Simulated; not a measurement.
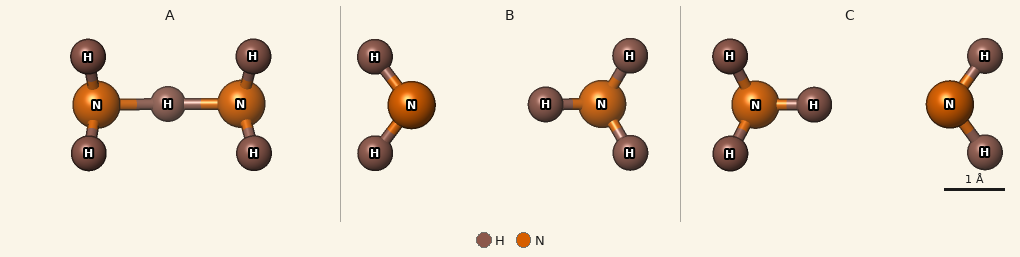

Three geometries of N2H5 (multiplicity 2): a saddle point and the two relaxed ends that it joins, in shuffled order. The picture is a ball-and-stick view, seen face on. Sticks join atoms that are closer than about 1.2 times the sum of their covalent radii (a little more with hydrogen).

Stationary points at PBE0-D4/def2-TZVP, single-point energies with CCSD(T)/CBS (def2-TZVPP where no basis is named). The energies are electronic, without zero-point or thermal terms, and both ends are the relaxed geometries reached downhill from the saddle, with any fragments still in contact. CCSD(T)/CBS stands for a frozen-core estimate: MP2 correlation extrapolated from def2-TZVPP and def2-QZVPP, CCSD(T) minus MP2 from the smaller set.

### Identify the saddle point and describe the reaction.

Frame A is the saddle point. From B over the saddle to C, a bond forms: H–N (2.27 → 1.24 → 1.02 Å). A bond breaks: H–N (1.02 → 1.24 → 2.27 Å). The saddle has one imaginary mode, 1592i cm⁻¹. The end B keeps a soft imaginary mode of 54i cm⁻¹, so it isn't quite a minimum. The end C keeps a soft imaginary mode of 53i cm⁻¹, so it isn't quite a minimum. With CCSD(T)/CBS the barrier is 0.61 eV from B and 0.61 eV from C, and C lies 0.00 eV below B.

Run times: 3 of the runs behind this (PBE0-D4/def2-TZVP vibrational analysis; inputs of 7 atoms) needed 24 to 31 s of wall time each, on 2 threads of Arm Neoverse V2. Launch command: `dft run in.yaml --threads 2 --pin off --events-out ev --progress --plain --max-ram 4352MiB`. The hosts were shared with other jobs. The program was a development build.
